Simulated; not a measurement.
**Au/1 ML Cr on Au(001), 2 substrate layers: parallel and opposed starts**

Does Au/1 ML Cr on Au(001), 2 substrate layers prefer parallel or opposed moments?

Program: an electronic-structure code. Level of theory: PBE; plane-wave spin-polarised DFT, collinear, PAW, relaxation of atoms; PAW set soft_1. Results are calculated unless marked as measured.

**1. Starting point**

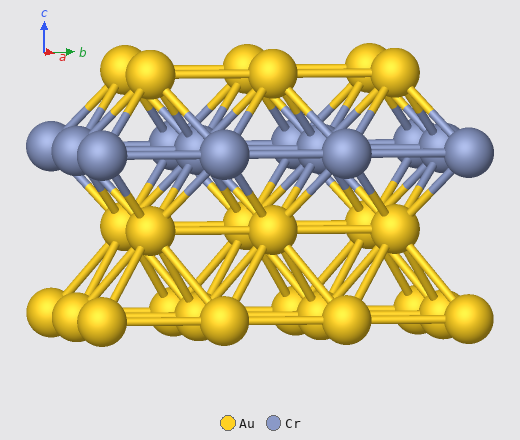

The cell as given, from the side, with the c axis up (gold yellow, chromium light blue). 2×3×1 cells are drawn. Some periodic images of atoms are drawn too.

The cell holds 4 atoms: 3 Au and 1 Cr. Cell: a = 2.878 Å, b = 2.878 Å, c = 19.641 Å, α = 90.0°, β = 90.0°, γ = 90.0°. pseudomorphic film on the measured substrate lattice, hard-sphere layer spacings, unrelaxed, 14 A of vacuum. Vacuum lies along c.

**2. Coarse relaxation**

The atoms that the input leaves free are moved downhill until their forces fall under the threshold; the cell stays fixed.

input.yaml

```yaml
crystal:
  lattice:
    - [2.877925, 0.0, 0.0]
    - [0.0, 2.877925, 0.0]
    - [0.0, 0.0, 19.6414]
  atoms:
    - { symbol: Au, position: [0.0, 0.0, 0.35639] }
    - { symbol: Au, position: [0.5, 0.5, 0.459998] }
    - { symbol: Cr, position: [0.0, 0.0, 0.551804], spin: 2.5 }
    - { symbol: Au, position: [0.5, 0.5, 0.64361] }
magnetization:
  spin_polarized: true
kpoints:
  mp_grid: { grid: [8, 8, 1] }
hamiltonian:
  xc: pbe
  pseudopotentials: { kind: paw, paw: { folder: soft_1 } }
scf:
  occupations: { method: fermi_dirac, width: 0.1 }
  lower_state_search: "off"
relax:
  adjacent_minimum: "off"
  f_tol: 0.05
  max_steps: 40
```

On the command line:

```bash
$ dft run input.yaml --threads 4 --pin off --max-ram 8192MiB --backend cpu --events-out ev --progress --plain --runs-dir out
```

Numbers of over 12 decimals in the logs are rounded to 6 here.

Log:

```text
Engine: dft, aarch64-unknown-linux-gnu
Pseudopotentials: kind: paw
Pseudopotential: Au, paw, valence charge 19, recommended cutoff 420 eV (normal), soft_1/Au.paw
Pseudopotential: Cr, paw, valence charge 14, recommended cutoff 420 eV (normal), soft_1/Cr.paw
Functional definition: PBE
  parameter kappa = 0.804
  parameter beta = 0.066725
  exchange = pbe_x(kappa = kappa, mu = beta*pi^2/3)
  correlation = pbe_c(beta = beta)
Crystal: 4 atoms, lattice volume = 162.679 Å³
Basis set: ecut = 420 eV, 3173 PW (Γ), exchange–correlation on 40×40×270 points (8 copies of the dense FFT grid, shifted against one another)
Bands: 45, of which v1, the nominal top of the filled ones, is band 36 counted from 1 (35 counted from 0)
Symmetry: 8 space group operations
Space group: P4mm (ITA 99), of the structure as read, at distance tolerance 5.5e-5 Å
Magnetic group: BNS 99.163 (UNI 823), of the structure as read, at distance tolerance 5.5e-5 Å
k-points: 15 of 64
Non-local potential: Au, projectors of the file, l = 0: 3, l = 1: 2, l = 2: 2, l = 3: 1
Non-local potential: Cr, projectors of the file, l = 0: 3, l = 1: 2, l = 2: 3, l = 3: 1
PAW form: soft (Blöchl's): semilocal exchange-correlation on the pseudo side does not see the compensation charge
PAW one-centre angular grid: Au, 590 points (default); XC on 64 Gauss nodes
PAW one-centre angular grid: Cr, 590 points (default); XC on 64 Gauss nodes
Initial density: superposition of atomic densities (neutral atoms: chi_scale 0, normalization atom)
Starting moments: Σ|m| = 2.5 μB on 1 of 4 sites
Initial wavefunctions: pseudopotential atomic-orbital guess
Functional: x = pbe(κ = 0.804, μ = 0.219515), c = pbe(β = 0.066725)
SCF iter   1: F=—  HF=-42831.718115 eV  |F-HF|=—  |Δ(HF+E_count)|=         —  Δρ=4.95e-2 (↑4.95e-2 ↓2.65e-2)  dr2=7.84e0  dr2_m=6.14e-1  M=2.134 μB ∫|m|=2.218 μB  β_m=0.30  ethr=3.10e-3  ⟨swp⟩=9.5  Hψ=6072  notcnv=0  defer=5
preconditioner: auto → LDOS  [metal: Δε(μ)=0.013 eV  Ē_g=7.676 eV  σ=0.100 eV  W_gap=0.03  n_scr=34 (ndim 8)  ℏωp=18.2 eV  f_vac=0.549  D(μ)=5.29/eV (n_scr^D=42)]
spin=Collinear: LDOS preconditioning applied to the charge; magnetization (m = ρ↑ − ρ↓) channel mixes plain (no charge-response kernel on spin).
SCF iter   2: F=—  HF=-42830.151534 eV  |F-HF|=—  |Δ(HF+E_count)|=    1.57e0  Δρ=2.16e-2 (↑2.16e-2 ↓1.63e-2)  dr2=2.27e0  dr2_m=8.11e-2  M=2.469 μB ∫|m|=2.554 μB  β_m=1.00  ethr=3.10e-3  ⟨swp⟩=2.2  Hψ=2429  notcnv=0  defer=36
SCF iter   3: F=—  HF=-42829.799081 eV  |F-HF|=—  |Δ(HF+E_count)|=   3.52e-1  Δρ=1.58e-2 (↑1.14e-2 ↓1.58e-2)  dr2=3.90e-1  dr2_m=2.21e-1  M=2.996 μB ∫|m|=3.101 μB  β_m=1.00  ethr=3.10e-3  ⟨swp⟩=2.0  Hψ=2113  notcnv=0  defer=36
SCF iter   4: F=—  HF=-42829.911569 eV  |F-HF|=—  |Δ(HF+E_count)|=   1.12e-1  Δρ=8.83e-3 (↑2.66e-3 ↓8.83e-3)  dr2=1.52e-1  dr2_m=3.82e-2  M=3.264 μB ∫|m|=3.379 μB  β_m=1.00  ethr=5.50e-4  ⟨swp⟩=2.2  Hψ=2649  notcnv=0  defer=38
SCF iter   5: F=—  HF=-42829.943593 eV  |F-HF|=—  |Δ(HF+E_count)|=   3.20e-2  Δρ=5.88e-3 (↑2.98e-3 ↓5.88e-3)  dr2=3.46e-2  dr2_m=2.45e-2  M=3.448 μB ∫|m|=3.564 μB  β_m=0.30  ethr=2.13e-4  ⟨swp⟩=1.5  Hψ=1371  notcnv=0  defer=38
Mixer restart at iter 5: flushing history
spin-set hold released at iteration 5 (site moments contracting): the magnetisation degrees of freedom join the quasi-Newton model from the next iteration; the mixer history was flushed
SCF iter   6: F=—  HF=-42829.989699 eV  |F-HF|=—  |Δ(HF+E_count)|=   4.61e-2  Δρ=5.39e-3 (↑5.39e-3 ↓5.13e-3)  dr2=4.11e-3  dr2_m=3.93e-2  M=3.538 μB ∫|m|=3.656 μB  β_m=0.65  ethr=4.88e-5  ⟨swp⟩=1.9  Hψ=1646  notcnv=0  defer=38
SCF iter   7: F=—  HF=-42830.048144 eV  |F-HF|=—  |Δ(HF+E_count)|=   5.84e-2  Δρ=6.42e-3 (↑6.42e-3 ↓2.96e-3)  dr2=4.87e-2  dr2_m=3.22e-2  M=3.680 μB ∫|m|=3.799 μB  β_m=0.82  ethr=5.80e-6  ⟨swp⟩=2.8  Hψ=2639  notcnv=0  defer=38
SCF iter   8: F=—  HF=-42830.068920 eV  |F-HF|=—  |Δ(HF+E_count)|=   2.08e-2  Δρ=5.16e-3 (↑5.16e-3 ↓1.24e-3)  dr2=5.80e-2  dr2_m=8.59e-3  M=3.783 μB ∫|m|=3.901 μB  β_m=0.65  ethr=5.80e-6  ⟨swp⟩=2.9  Hψ=2875  notcnv=0  defer=39
SCF iter   9: F=—  HF=-42830.059067 eV  |F-HF|=—  |Δ(HF+E_count)|=   9.85e-3  Δρ=8.60e-4 (↑8.60e-4 ↓3.72e-4)  dr2=5.23e-3  dr2_m=1.52e-4  M=3.742 μB ∫|m|=3.862 μB  β_m=0.72  ethr=5.80e-6  ⟨swp⟩=2.9  Hψ=2739  notcnv=0  defer=40
SCF iter  10: F=—  HF=-42830.059142 eV  |F-HF|=—  |Δ(HF+E_count)|=   7.51e-5  Δρ=2.44e-4 (↑2.33e-4 ↓2.44e-4)  dr2=1.52e-4  dr2_m=7.11e-5  M=3.734 μB ∫|m|=3.854 μB  β_m=0.81  ethr=5.80e-6  ⟨swp⟩=1.5  Hψ=1352  notcnv=0  defer=40
SCF iter  11: F=—  HF=-42830.059236 eV  |F-HF|=—  |Δ(HF+E_count)|=   9.40e-5  Δρ=1.16e-4 (↑1.16e-4 ↓9.37e-5)  dr2=9.58e-5  dr2_m=2.20e-6  M=3.732 μB ∫|m|=3.853 μB  β_m=0.68  ethr=2.15e-7  ⟨swp⟩=3.2  Hψ=2813  notcnv=0  defer=40
SCF iter  12: F=-42830.059221 eV  HF=-42830.059222 eV  |F-HF|=1.01e-6  |Δ(HF+E_count)|=   1.40e-5  Δρ=3.90e-5 (↑3.90e-5 ↓1.14e-5)  dr2=2.27e-6  dr2_m=7.66e-7  M=3.730 μB ∫|m|=3.851 μB  ethr=8.80e-8  ⟨swp⟩=4.5  Hψ=4226  notcnv=0
SCF 1 converged in 12 iterations: F = -42830.059221 eV  dr2 = 2.27e-6
[...]
relax step   1: F+E_penalty+E_count = -42830.05922073 eV  Δ(F+E_penalty+E_count) = +0.000e0 eV  max|allowed force component| = 6.304e-1 eV/Å  Δτ_max = 0.0000 Å  (12 SCF iters, dr2 threshold 6.25e-5 eV, accepted)
[...]
relax step   2: F+E_penalty+E_count = -42830.13781808 eV  Δ(F+E_penalty+E_count) = -7.860e-2 eV  max|allowed force component| = 1.856e-1 eV/Å  Δτ_max = 0.1953 Å  (8 SCF iters, dr2 threshold 2.48e-5 eV, accepted)
[...]
relax step   3: F+E_penalty+E_count = -42830.14147130 eV  Δ(F+E_penalty+E_count) = -3.653e-3 eV  max|allowed force component| = 3.165e-2 eV/Å  Δτ_max = 0.0214 Å  (8 SCF iters, accepted)
SCF converged after 8 iterations
Magnetization: 3.8650 μB (37.4325 up, 33.5675 down)
Absolute magnetization: 4.0015 μB (∫|ρ↑−ρ↓|, with the PAW one-centre terms)
Spin contamination: 0.1571 ħ² per cell (⟨S²⟩ above its minimum at these occupations)
Per-site moments (μB) at R_I (Å): [(0.00891168, 1.1871440625), (0.052853, 1.147902), (3.377017, 1.140799), (0.100181, 1.140799)]
Free energy (F): -42830.141471 eV
Harris-Foulkes:  -42830.141471 eV  (|F-HF|=2.38e-9)
Internal energy: -42830.033404 eV  (E = F + TS)
E sigma→0 (E₀):  -42830.087438 eV
Entropy (-TS):   -0.108067 eV (-27.017 meV/atom)
Fermi energy:    4.953961 eV
--- Per-component energies (eV) ---
  E_band       = -1840.113103
  E_kinetic    = 2032.660684
  E_local      = -70285.718005  (includes V_loc(G=0)·N_el)
  E_nonlocal   = 341.583638
  E_hartree    = 34232.784003
  E_xc         = -758.693275
  E_vxc        = -927.434975  (∫ρ·V_xc dr)
  E_paw        = -30418.545989  (= ΣΔE_a)
  E_vpaw       = -1466.763143  (= ΣTr[D̂ρ^β])
  E_aug_tail   = 0.005831  (compensation charges beyond the density's cutoff)
  E_ewald      = 22025.889708
  E_smearing   = -0.108067  (= −TS)
  E_closure    = -0.000000  (closes the sum)
  Σ components = -42830.141471   (vs F -42830.141471, Δ=0.00e0)
--- Forces (eV/Å), atoms counted from 1 ---
  atom   1  Au    -0.00000000     0.00000000     0.02146477
  atom   2  Au    -0.00000000     0.00000000    -0.03162115
  atom   3  Cr    -0.00000000     0.00000000    -0.00395281
  atom   4  Au    -0.00000000     0.00000000     0.01420758
  max |Σ_I F_I| component: 9.84e-5 eV/Å
--- Relaxed structure (3 steps of the walk, 3 accepted, 0 SCFs on fresh bases) ---
  F+E_penalty+E_count = -42830.14147130 eV   max|allowed force component| = 3.165e-2 eV/Å
  atoms:
    - { symbol: Au, position: [0, 0.0, 0.346856] }
    - { symbol: Au, position: [0.5, 0.5, 0.458775] }
    - { symbol: Cr, position: [0, 0.0, 0.555412] }
    - { symbol: Au, position: [0.5, 0.5, 0.650759] }
```

Elapsed: 23 s, on 4 threads of Arm Neoverse N1, shared host; peak memory 0.53 GiB.

Relaxation path:

```csv
step,energy less that of the first step (eV),largest force component (eV/Å)
1,0.0000,0.6304
2,-0.0786,0.1856
3,-0.0822,0.0316
```

The run keeps the 8 symmetry operations that it works with, so distortions that break them were not tested.

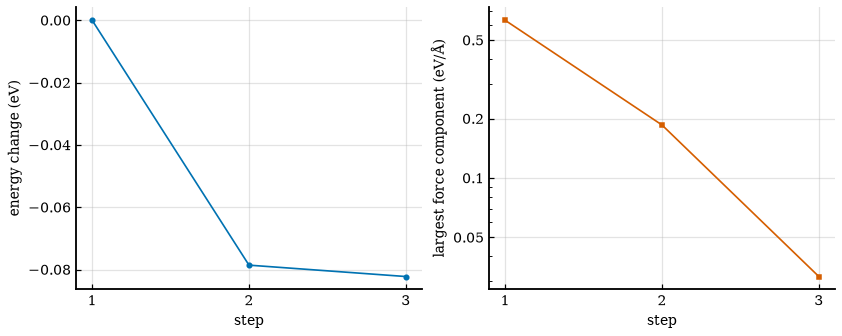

Energy and largest force along the relaxation.

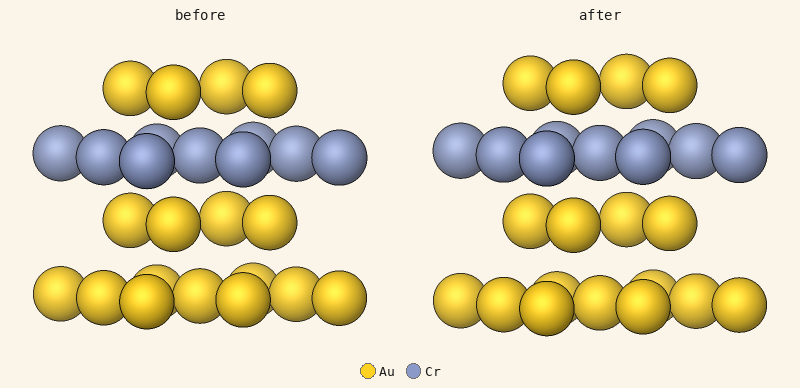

Before and after, at one scale.

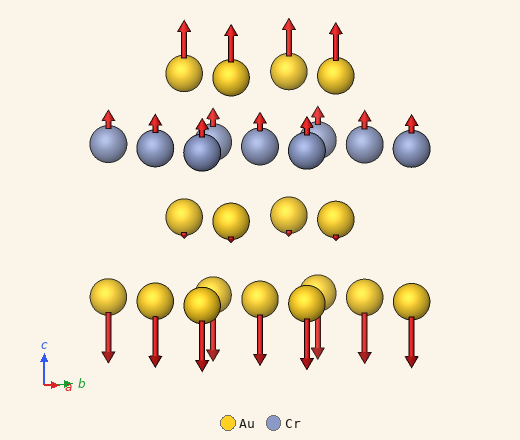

Displacements in the relaxation, exaggerated; the longest in the cell stands for 0.19 Å. 2×2×1 cells are drawn. Some periodic images of atoms are drawn too.

The atoms that moved most (Å):

```csv
atom,dx,dy,dz,length
Au1,0.000,0.000,-0.187,0.187
Au4,0.000,0.000,0.140,0.140
Cr3,0.000,0.000,0.071,0.071
Au2,0.000,0.000,-0.024,0.024
```

Final coordinates:

```xyz
4
Lattice="2.8779 0.0000 0.0000 0.0000 2.8779 0.0000 0.0000 0.0000 19.6414" Properties=species:S:1:pos:R:3
Au    0.0000    0.0000    6.8127
Au    1.4390    1.4390    9.0110
Cr    0.0000    0.0000   10.9091
Au    1.4390    1.4390   12.7818
```

The relaxation ends 21 meV an atom lower, with a largest force component of 0.032 eV/Å.

**3. Relaxing the structure**

The relaxation goes on from the geometry reached so far.

input.yaml, the sections that differ from step 2:

```yaml
crystal:
  lattice:
    - [2.877925, 0.0, 0.0]
    - [0.0, 2.877925, 0.0]
    - [0.0, 0.0, 19.6414]
  atoms:
    - { symbol: Au, position: [0.0, 0.0, 0.34685619] }
    - { symbol: Au, position: [0.5, 0.5, 0.45877521] }
    - { symbol: Cr, position: [0.0, 0.0, 0.55541187], spin: 2.5 }
    - { symbol: Au, position: [0.5, 0.5, 0.65075872] }
kpoints:
  mp_grid: { grid: [12, 12, 1] }
relax:
  adjacent_minimum: "off"
  f_tol: 0.01
  max_steps: 60
# magnetization, hamiltonian, scf: as in step 2
```

Log:

```text
[...]
Crystal: 4 atoms, lattice volume = 162.679 Å³
Basis set: ecut = 420 eV, 3173 PW (Γ), exchange–correlation on 40×40×270 points (8 copies of the dense FFT grid, shifted against one another)
Bands: 45, of which v1, the nominal top of the filled ones, is band 36 counted from 1 (35 counted from 0)
Symmetry: 8 space group operations
[...]
k-points: 28 of 144
[...]
Starting moments: Σ|m| = 2.5 μB on 1 of 4 sites
[...]
SCF iter   1: F=—  HF=-42831.759890 eV  |F-HF|=—  |Δ(HF+E_count)|=         —  Δρ=4.97e-2 (↑4.97e-2 ↓2.65e-2)  dr2=8.35e0  dr2_m=5.65e-1  M=2.217 μB ∫|m|=2.300 μB  β_m=0.30  ethr=3.10e-3  ⟨swp⟩=8.5  Hψ=10987  notcnv=0  defer=13
[...]
SCF iter  12: F=-42830.156302 eV  HF=-42830.156302 eV  |F-HF|=2.63e-7  |Δ(HF+E_count)|=   2.43e-6  Δρ=1.74e-5 (↑1.74e-5 ↓8.30e-6)  dr2=7.41e-7  dr2_m=1.55e-7  M=3.817 μB ∫|m|=3.973 μB  ethr=3.52e-9  ⟨swp⟩=3.2  Hψ=9754  notcnv=0
SCF 1 converged in 12 iterations: F = -42830.156302 eV  dr2 = 7.41e-7
[...]
relax step   1: F+E_penalty+E_count = -42830.15630178 eV  Δ(F+E_penalty+E_count) = +0.000e0 eV  max|allowed force component| = 2.529e-2 eV/Å  Δτ_max = 0.0000 Å  (12 SCF iters, dr2 threshold 2.50e-6 eV, accepted)
[...]
relax step   2: F+E_penalty+E_count = -42830.15635804 eV  Δ(F+E_penalty+E_count) = -5.627e-5 eV  max|allowed force component| = 1.508e-2 eV/Å  Δτ_max = 0.0094 Å  (7 SCF iters, accepted)
[...]
relax step   3: F+E_penalty+E_count = -42830.15639585 eV  Δ(F+E_penalty+E_count) = -3.781e-5 eV  max|allowed force component| = 9.349e-4 eV/Å  Δτ_max = 0.0040 Å  (5 SCF iters, accepted)
SCF converged after 5 iterations
Magnetization: 3.8151 μB (37.4075 up, 33.5925 down)
Absolute magnetization: 3.9757 μB (∫|ρ↑−ρ↓|, with the PAW one-centre terms)
[...]
Per-site moments (μB) at R_I (Å): [(0.00123694, 1.1871440625), (0.057789, 1.148320), (3.357635, 1.140309), (0.096123, 1.140309)]
Free energy (F): -42830.156396 eV
[...]
Internal energy: -42830.050833 eV  (E = F + TS)
E sigma→0 (E₀):  -42830.103614 eV
Entropy (-TS):   -0.105563 eV (-26.391 meV/atom)
Fermi energy:    4.925863 eV
[...]
--- Forces (eV/Å), atoms counted from 1 ---
  atom   1  Au     0.00000000     0.00000000     0.00027642
  atom   2  Au     0.00000000     0.00000000     0.00045590
  atom   3  Cr     0.00000000     0.00000000    -0.00093802
  atom   4  Au    -0.00000000     0.00000000     0.00019325
  max |Σ_I F_I| component: 1.25e-5 eV/Å
--- Relaxed structure (3 steps of the walk, 3 accepted, 0 SCFs on fresh bases) ---
  F+E_penalty+E_count = -42830.15639585 eV   max|allowed force component| = 9.349e-4 eV/Å
  atoms:
    - { symbol: Au, position: [0, 0.0, 0.347132] }
    - { symbol: Au, position: [0.5, 0.5, 0.458663] }
    - { symbol: Cr, position: [0, 0.0, 0.555375] }
    - { symbol: Au, position: [0.5, 0.5, 0.650632] }
```

It took 38 s on 4 threads; peak memory 0.63 GiB.

Relaxation path:

```csv
step,energy less that of the first step (eV),largest force component (eV/Å)
1,0.0000,0.0253
2,-0.0001,0.0151
3,-0.0001,0.0009
```

The run keeps the 8 symmetry operations that it works with, so distortions that break them were not tested.

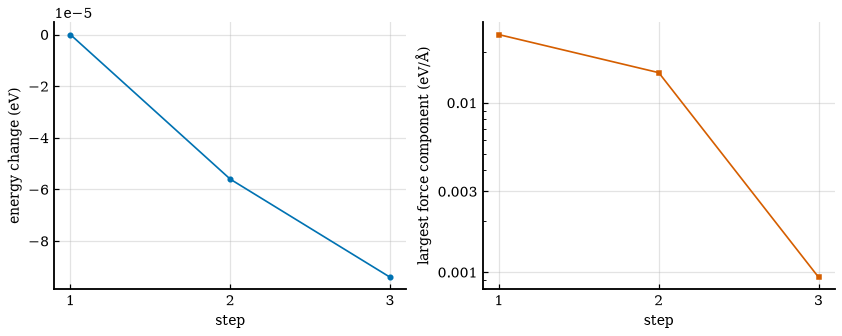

Energy and largest force along the relaxation.

Final coordinates:

```xyz
4
Lattice="2.8779 0.0000 0.0000 0.0000 2.8779 0.0000 0.0000 0.0000 19.6414" Properties=species:S:1:pos:R:3
Au    0.0000    0.0000    6.8182
Au    1.4390    1.4390    9.0088
Cr    0.0000    0.0000   10.9083
Au    1.4390    1.4390   12.7793
```

First to last step the energy falls by 0.000 eV; the largest move, 0.005 Å, is that of Au1.

**4. Run 1 (ferro +)**

The first start has every moment pointing the same way.

input.yaml, the sections that differ from step 3:

```yaml
crystal:
  lattice:
    - [2.877925, 0.0, 0.0]
    - [0.0, 2.877925, 0.0]
    - [0.0, 0.0, 19.6414]
  atoms:
    - { symbol: Au, position: [0.0, 0.0, 0.34713241] }
    - { symbol: Au, position: [0.5, 0.5, 0.45866255] }
    - { symbol: Cr, position: [0.0, 0.0, 0.55537481], spin: 2.5 }
    - { symbol: Au, position: [0.5, 0.5, 0.65063221] }
checkpoint:
  write: ground.run
  compress: false
  write_wavefunctions: false
  write_every: 100000
# magnetization, kpoints, hamiltonian, scf: as in step 3
# relax: removed
```

Log:

```text
[...]
Crystal: 4 atoms, lattice volume = 162.679 Å³
Basis set: ecut = 420 eV, 3173 PW (Γ)
Bands: 45, of which v1, the nominal top of the filled ones, is band 36 counted from 1 (35 counted from 0)
Symmetry: 8 space group operations
[...]
k-points: 28 of 144
[...]
Starting moments: Σ|m| = 2.5 μB on 1 of 4 sites
[...]
SCF iter   1: F=—  HF=-42831.759937 eV  |F-HF|=—  |Δ(HF+E_count)|=         —  Δρ=4.97e-2 (↑4.97e-2 ↓2.65e-2)  dr2=8.33e0  dr2_m=5.65e-1  M=2.215 μB ∫|m|=2.299 μB  β_m=0.30  ethr=3.10e-3  ⟨swp⟩=8.5  Hψ=11003  notcnv=0  defer=13
[...]
SCF iter  14: F=-42830.156387 eV  HF=-42830.156387 eV  |F-HF|=2.69e-8  |Δ(HF+E_count)|=   2.69e-8  Δρ=3.96e-6 (↑3.96e-6 ↓1.71e-6)  dr2=3.87e-8  dr2_m=8.81e-9  M=3.815 μB ∫|m|=3.972 μB  ethr=1.41e-10  ⟨swp⟩=1.7  Hψ=6570  notcnv=0
SCF 1 converged in 14 iterations: F = -42830.156387 eV  dr2 = 3.87e-8
[...]
SCF converged after 14 iterations
Magnetization: 3.8151 μB (37.4075 up, 33.5925 down)
Absolute magnetization: 3.9757 μB (∫|ρ↑−ρ↓|, with the PAW one-centre terms)
[...]
Per-site moments (μB) at R_I (Å): [(0.00123781, 1.1871440625), (0.057790, 1.148320), (3.357628, 1.140309), (0.096121, 1.140309)]
Free energy (F): -42830.156387 eV
[...]
Internal energy: -42830.050824 eV  (E = F + TS)
E sigma→0 (E₀):  -42830.103605 eV
Entropy (-TS):   -0.105563 eV (-26.391 meV/atom)
Fermi energy:    4.925968 eV
[...]
```

Run time: 20 s. Hardware: 4 threads; peak memory 0.59 GiB.

Site moment by atom:

```csv
atom,site moment (μB)
Au1,0.00
Au2,0.06
Cr3,3.36
Au4,0.10
```

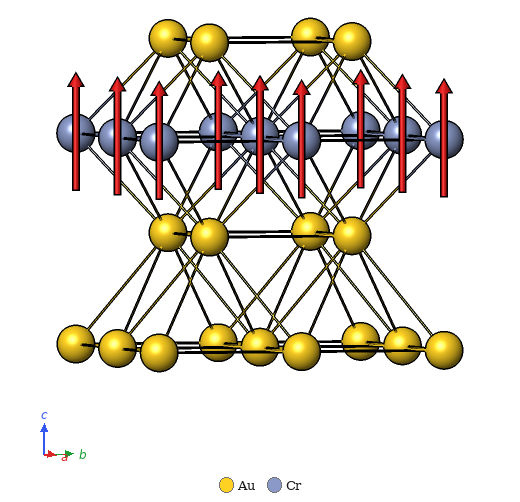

Site moment as arrows, the longest 3.36 μB. Up and down stand for the sign. Arrows give size and sign along the axis of quantisation, drawn up and down the page. 2×2×1 cells are drawn. Some periodic images of atoms are drawn too.

The run ends ferromagnetic, with moments up to 3.36 μB.

(Part 1 of 2 ends here.)

[Logs and program files are shortened in this print: banners, set-up blocks, solver, clock and traceback lines can be left out without a mark of their own.]

[Logs are printed without paths, hosts, clocks, repeated set-up lines and the standing remarks that a program may print on its own settings, such as how far it seeks lower states.]

[Hosts, paths, dates, database ids (printed as entryN), source tags and the programs' standing remarks are cut or masked in the printed files.]

[Where a cell is said to come from a database of computed structures, the database is the Materials Project.]
